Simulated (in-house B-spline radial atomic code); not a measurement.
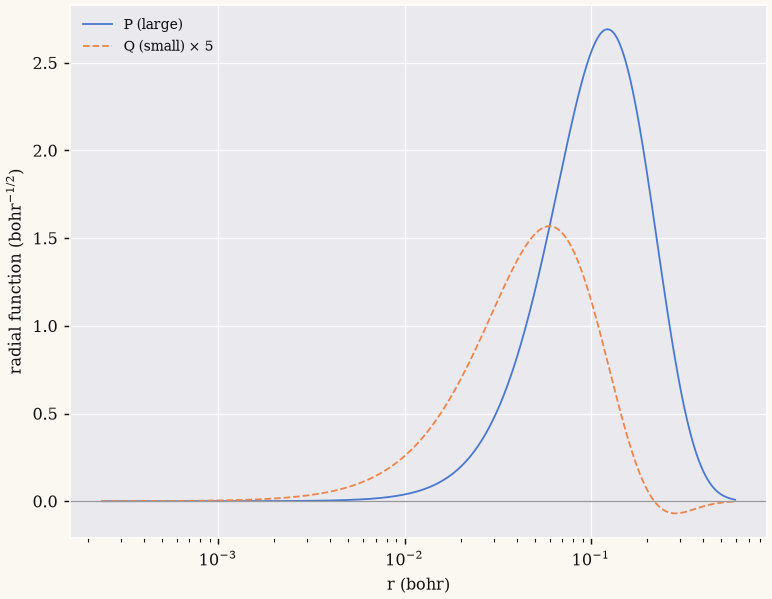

The Po⁵⁷⁺ ion; electrons: [Ar] 3d9 (open shells shared over both j by 2j + 1). Computed with an in-house B-spline radial code: Dirac-Hartree-Fock, average of configuration, Fermi nucleus, basis-set limit.

```
Z = 84
electrons = 27.0
configuration = [Ar] 3d9
hamiltonian = dirac
method = hf
spin_polarised = False
nucleus = fermi
rms_radius = 5.5628
mass_number = 209
atomic_mass = 208.982430361
speed_of_light = 137.035999084
```

The plot shows the large and small radial components of one occupied spinor.

Q: Which spinor (n, l, j) is it?

Answer: It is 3d3/2. The spinor has κ = 2: the large component has l = 2 and 0 radial nodes, the small one has l = 1. The small component carries 0.75 % of the norm; ⟨r⟩ = 0.146 bohr and the eigenvalue is −6074 eV. The nodes of P give n − l − 1 and its extent picks the shell; Q has as many nodes as P for κ < 0 and one more for κ > 0.

A run of the calculation behind this took 0.49 s of wall time on one thread (processor not recorded).
